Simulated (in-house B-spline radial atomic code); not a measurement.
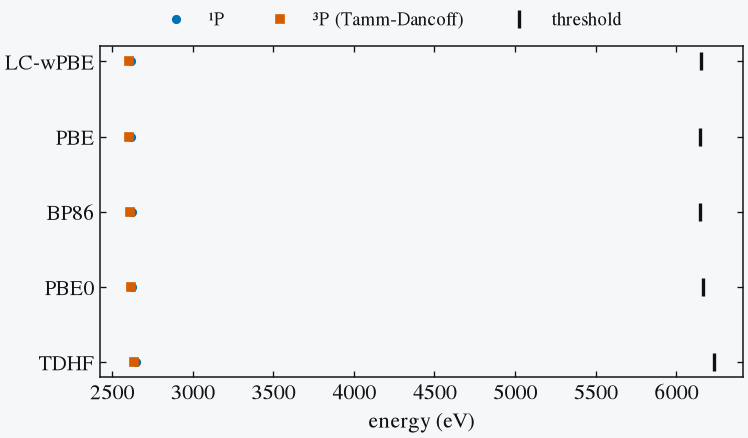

The closed-shell system Rn⁵⁸⁺, [Ar] 3d10. All runs are linear response, scalar-relativistic (spin-free X2C), without spin-orbit coupling, computed with an in-house B-spline radial code. The plot shows the lowest ¹P (full response) and ³P (Tamm-Dancoff) excitations, 3d→4p, by BP86, LC-wPBE, PBE, PBE0 and TDHF, with each method's ionisation threshold.

How do the methods compare?

The ¹P energy runs from 2617 eV (LC-wPBE) to 2651 eV (TDHF), the ³P energy from 2605 eV (LC-wPBE) to 2638 eV (TDHF). The gap between the two (full singlet less Tamm-Dancoff triplet) is smallest for BP86 (11.4 eV) and largest for TDHF (12.5 eV). The thresholds spread from 6147 eV to 6233 eV. Spin-orbit splitting, absent here, is large and would split and mix these terms.

Time and hardware: 5 timed runs behind this took 1.1 to 1.6 s of wall time each (median 1.3 s), on one thread of Arm Neoverse N1. The hosts were shared with other jobs.
